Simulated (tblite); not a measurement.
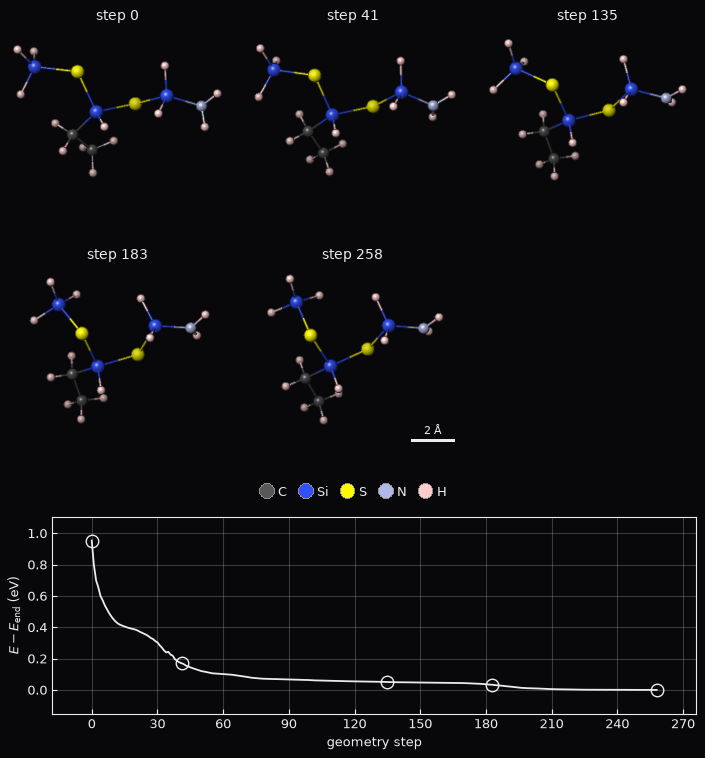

Frames of a relaxation of C$_{2}$H$_{13}$NS$_{2}$Si$_{3}$, marked on the history of the run. A ball-and-stick model, seen at a tilt.

These are results of GFN2-xTB geometry optimisation, gas phase in tblite 0.8.0, not measurements. 

Describe the path.

Answer. The energy falls by 0.953 eV in 258 geometry steps. An H atom moves most after the best rigid fit: 2.45 Å. Largest moves by element: H 2.45 Å, S 1.44 Å, Si 1.28 Å, N 1.03 Å, C 0.72 Å. Among the contacts that change: N–Si 1.779 → 1.709 Å, C–H 1.139 → 1.091 Å, C–Si 1.858 → 1.893 Å, H–Si 1.484 → 1.453 Å. Bond angles that change, for instance: Si–N–H 107.6° → 119.9°, S–Si–N 111.2° → 101.2°, Si–S–Si 113.7° → 103.9°. Among other motions, groups turn about S–Si by about 60°, C–C by about 55°, S–Si by about 50°. The run took 5.8 s on 1 thread of Arm Neoverse N1, with other jobs on the host. From step 0 to 41: an H atom moves most (1.00 Å), energy −0.783 eV. From step 41 to 135: H atoms move most (0.71 Å), energy −0.120 eV. From step 135 to 183: an H atom moves most (1.15 Å), energy −0.018 eV. From step 183 to 258: an H atom moves most (0.46 Å), energy −0.033 eV.

```csv
step,"E − E(0), eV"
0,0.0000
1,-0.1561
2,-0.2540
3,-0.2978
4,-0.3531
5,-0.3809
6,-0.4139
7,-0.4396
8,-0.4641
9,-0.4850
10,-0.5029
23,-0.5886
36,-0.7278
49,-0.8289
62,-0.8533
75,-0.8779
88,-0.8854
101,-0.8917
114,-0.8967
127,-0.8996
141,-0.9043
154,-0.9066
167,-0.9085
180,-0.9167
193,-0.9343
206,-0.9457
219,-0.9510
232,-0.9521
245,-0.9527
258,-0.9533
```
